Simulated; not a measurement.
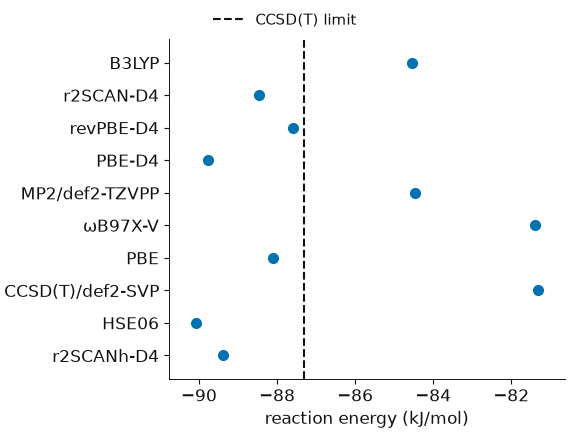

Electronic reaction energy of CH₇NOSn (C[O][SnH2][NH2]) + H₂Se ([SeH2]) → CH₆OSeSn (C[O][SnH2][SeH]) + NH₃ (N) (SMILES in brackets) at several levels (functionals in def2-TZVPP unless a basis is named), isolated molecules at PBE0-D4 triple-zeta geometries, minima by their frequencies, no zero-point or thermal terms. The line is frozen-core CCSD(T) at the basis limit (MP2 extrapolated from triple and quadruple zeta, plus CCSD(T) less MP2 in a smaller set). No dispersion term is added to B3LYP, PBE and HSE06. The distance of MP2/def2-TZVPP and CCSD(T)/def2-SVP to the limit includes basis error. Core potentials past Kr. The limit lies 7.5 kJ/mol from CCSD(T)/def2-TZVPP, so the line itself is uncertain by a part of that.

Q: What do zero-point energy and temperature add?

A: Zero-point change 9.8 kJ/mol; at 298.15 K and 1 bar the CCSD(T) limit plus thermal terms gives an enthalpy of reaction of −76.6 and a free energy of −75.5 kJ/mol (harmonic PBE0-D4 modes, ideal gas).

Q: What range do the values span, the line included?

A: From −90.1 kJ/mol (HSE06) to −81.3 kJ/mol (CCSD(T)/def2-SVP).

Note: no scalar relativity up to krypton; outer-core shells are correlated without core-valence functions, which makes the correlated values less sure; spin-orbit coupling is left out, and with Sn it can shift these values; one conformer of each flexible molecule.
